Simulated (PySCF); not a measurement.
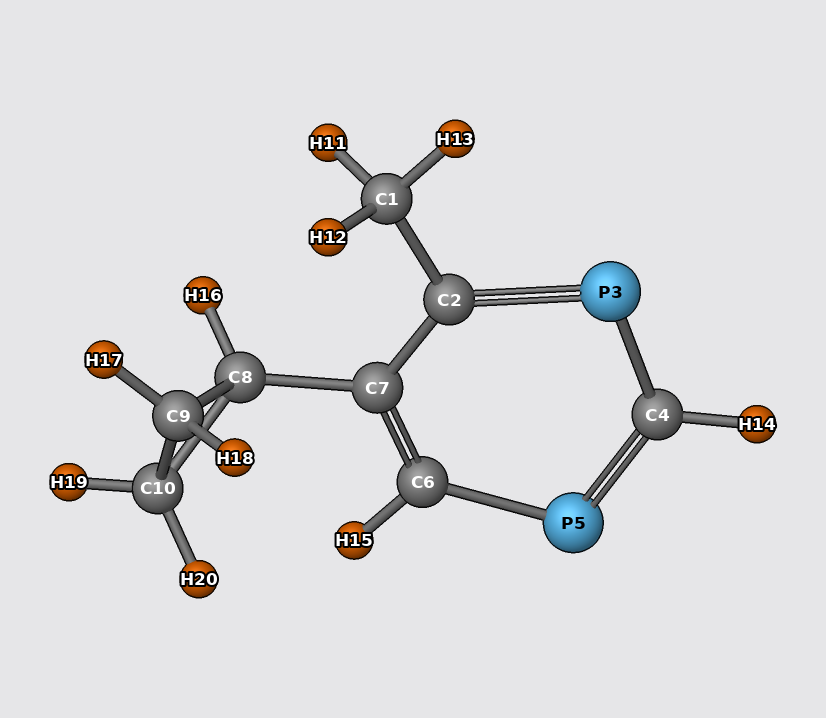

The questions are on isotropic NMR shieldings of the H atoms. The computed structure is the end point of a GFN2-xTB optimisation. No frequency run is at hand to confirm it as a minimum. Method: GIAO PBE0/pcSseg-1 NMR shielding, non-relativistic, gas phase (PySCF 2.14.0).

List the isotropic NMR shieldings of the H atoms.

```json
{"atom": "H11", "σ (ppm)": "28.83"}
{"atom": "H12", "σ (ppm)": "28.47"}
{"atom": "H13", "σ (ppm)": "28.51"}
{"atom": "H14", "σ (ppm)": "20.99"}
{"atom": "H15", "σ (ppm)": "22.40"}
{"atom": "H16", "σ (ppm)": "29.58"}
{"atom": "H17", "σ (ppm)": "30.59"}
{"atom": "H18", "σ (ppm)": "31.50"}
{"atom": "H19", "σ (ppm)": "30.64"}
{"atom": "H20", "σ (ppm)": "30.54"}
```

The geometry is semi-empirical. Around P such bond lengths and angles can be off by a tenth of an ångström or more and by several degrees, and values that hang on the shape move with them.

Run time: the PBE0/pcSseg-1 NMR shielding run behind this (20 atoms in its input) took 2 min (wall time) on one thread (processor not recorded).
